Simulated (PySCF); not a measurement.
**C₆H₇FOSi: NMR shielding calculation**

- system: C₆H₇FOSi
- method: GIAO PBE0/pcSseg-1 NMR shielding, non-relativistic, gas phase (PySCF 2.14.0)

The geometry comes from this level: GFN2-xTB. Figures and captions count atoms from 1; the log counts them from 0 in places.

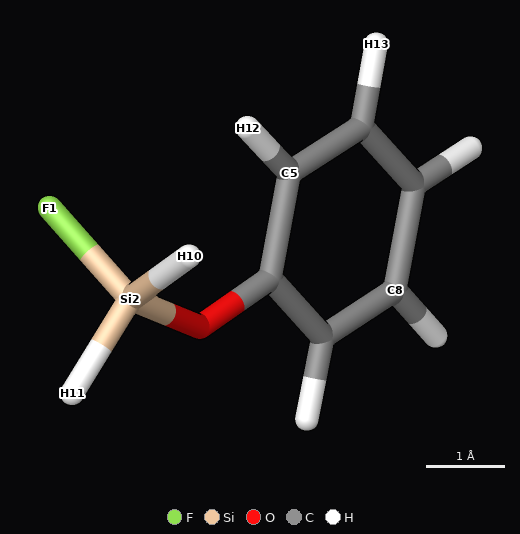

The structure (stick view, seen at a tilt; atoms are numbered from 1 in the order of the input).

**Key numbers**

| quantity | value |
| --- | --- |
| outcome | converged |
| total energy | −696.871354 hartree |
| HOMO | −6.96 eV |
| LUMO | −0.38 eV |
| dipole moment | 1.43 D |
| isotropic shielding, F | 337.5 ppm |
| isotropic shielding, Si | 381.2 ppm |
| isotropic shielding, O | 197.8 ppm |
| isotropic shielding, C | 26.2 to 65.3 ppm |
| isotropic shielding, H | 24.0 to 26.8 ppm |
| hardware | 1 CPU thread, shared host |
| wall time | 41 s |
| peak memory | 0.85 GiB |

**Input file**
```
{"job": {"kind": "nmr", "xc": "PBE0", "basis": "pcSseg-1"}, "charge": 0, "multiplicity": 1}
F      3.256888    -1.086403    -0.573065
Si     2.953618     0.130840     0.435915
O      1.517037     0.779763     0.105783
C      0.222907     0.375219     0.118291
C     -0.135145    -0.950098     0.324726
C     -1.470402    -1.310756     0.320302
C     -2.452861    -0.358338     0.110712
C     -2.094154     0.963311    -0.095916
C     -0.762482     1.333972    -0.092475
H      3.037684    -0.484406     1.749501
H      3.839748     1.219974     0.099785
H      0.638117    -1.687062     0.480663
H     -1.742497    -2.343360     0.480198
H     -3.493412    -0.645163     0.107155
H     -2.854869     1.711791    -0.260845
H     -0.467778     2.359659    -0.252207
```

The first line tells a small driver script what to run in PySCF; the rest is the geometry in Å.

Run as:
```bash
OMP_NUM_THREADS=1 python <driver script> task.json out
```

**Log**
```
coarse grid: 14656 points
cycle   1  E = -696.6889556598  dE =  1.566e+00  |g| = 8.007e-01  |ddm| = 3.977e+00
cycle   2  E = -696.5915883839  dE =  9.737e-02  |g| = 1.128e+00  |ddm| = 1.492e+00
cycle   3  E = -696.8026996388  dE = -2.111e-01  |g| = 8.570e-02  |ddm| = 8.757e-01
cycle   4  E = -696.8039496122  dE = -1.250e-03  |g| = 3.815e-02  |ddm| = 9.630e-02
cycle   5  E = -696.8042731503  dE = -3.235e-04  |g| = 1.089e-02  |ddm| = 4.032e-02
cycle   6  E = -696.8042944715  dE = -2.132e-05  |g| = 3.768e-03  |ddm| = 1.184e-02
cycle   7  E = -696.8042973698  dE = -2.898e-06  |g| = 7.870e-04  |ddm| = 3.579e-03
final grid: 139592 points
cycle   8  E = -696.8713354485  dE = -2.980e-05  |g| = 9.509e-03  |ddm| = 4.072e-02
cycle   9  E = -696.8713172984  dE =  1.815e-05  |g| = 1.383e-02  |ddm| = 1.818e-02
cycle  10  E = -696.8713536595  dE = -3.636e-05  |g| = 1.412e-03  |ddm| = 1.087e-02
cycle  11  E = -696.8713540861  dE = -4.266e-07  |g| = 2.621e-04  |ddm| = 1.509e-03
cycle  12  E = -696.8713540974  dE = -1.126e-08  |g| = 1.261e-04  |ddm| = 3.138e-04
cycle  13  E = -696.8713541014  dE = -4.034e-09  |g| = 3.338e-05  |ddm| = 1.440e-04
cycle  14  E = -696.8713541017  dE = -2.901e-10  |g| = 8.435e-06  |ddm| = 3.997e-05
```

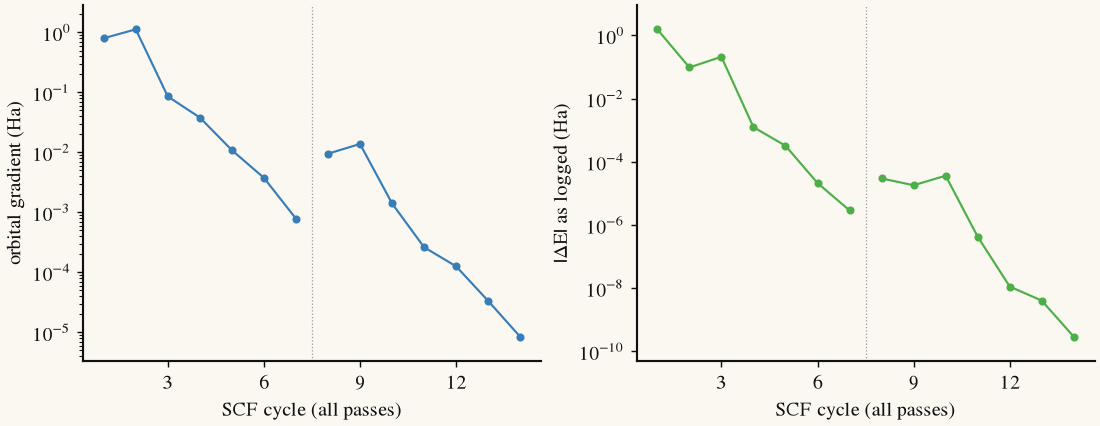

Convergence of the self-consistent field: orbital gradient and size of the energy change against the SCF cycle. The dotted line marks the change from a coarse to the final integration grid. The first 7 cycles use a coarse grid, the final grid takes over at cycle 8, and the field converges after 14 cycles in all.

```
converged SCF energy = -696.8713541017

GIAO shielding tensors (ppm)
atom      isotropic    diamagn.    paramagn.     s11        s22        s33       span
  0 F      337.489     470.075    -132.586    258.545    355.169    398.753    140.208
  1 Si     381.158     879.330    -498.172    364.268    378.478    400.728     36.460
  2 O      197.762     398.684    -200.923    141.612    177.134    274.539    132.927
  3 C       26.223     252.402    -226.180    -70.832     34.881    114.619    185.450
  4 C       65.272     257.913    -192.640    -22.855     54.205    164.468    187.323
  5 C       52.069     253.473    -201.403    -57.228     37.450    175.986    233.214
  6 C       59.099     253.936    -194.836    -48.663     45.589    180.372    229.035
  7 C       51.089     253.743    -202.654    -59.297     36.700    175.865    235.161
  8 C       61.563     253.100    -191.537    -27.938     48.188    164.440    192.378
  9 H       26.449      29.290      -2.841     23.873     24.014     31.459      7.587
 10 H       26.806      28.424      -1.618     22.434     25.051     32.932     10.499
 11 H       24.581      34.132      -9.552     20.245     24.218     29.279      9.034
 12 H       24.110      30.616      -6.506     20.677     24.510     27.144      6.467
 13 H       24.383      29.711      -5.328     21.148     25.214     26.786      5.638
 14 H       24.049      29.821      -5.772     20.717     24.584     26.848      6.131
 15 H       24.357      31.685      -7.328     20.562     24.184     28.325      7.763
```

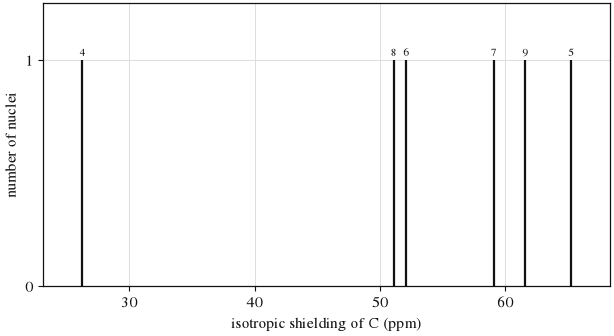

Isotropic shieldings of the carbon nuclei in this fixed geometry, labelled by atom number; shielding grows to the right, so chemical shift grows to the left. The least shielded is C4 (26.2 ppm), the most shielded C5 (65.3 ppm).

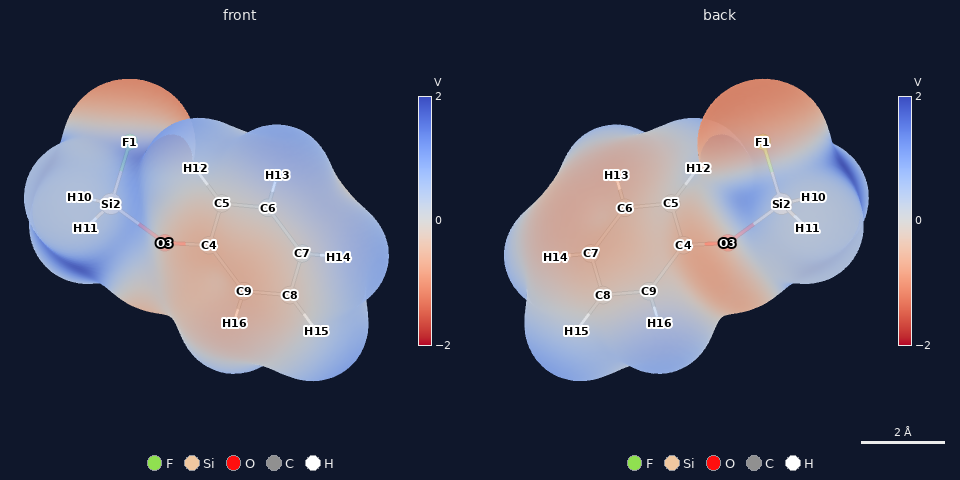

The molecular electrostatic potential painted on the density surface at 0.002 e/bohr³, seen at a tilt and from behind; the colour scale runs from red (negative) to blue (positive).

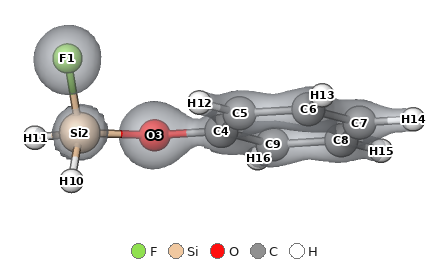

Isosurface of the total electron density at 1.5 e/Å³ (grey), seen from the side. At this value the surface falls into five separate pieces. It is pinched off along the Si–F (1.61 Å) and Si–O (1.61 Å) contacts. On the grid the lowest density along these lines, outside the cores, is 1.9 e/Å³ (C–O, 1.36 Å), 2.1 e/Å³ (C–C, 1.38 Å), 0.9 e/Å³ (Si–F, 1.61 Å) and 1 e/Å³ (Si–O, 1.61 Å).

Hardware: one thread of Arm Neoverse V2. The machine was shared with other jobs.
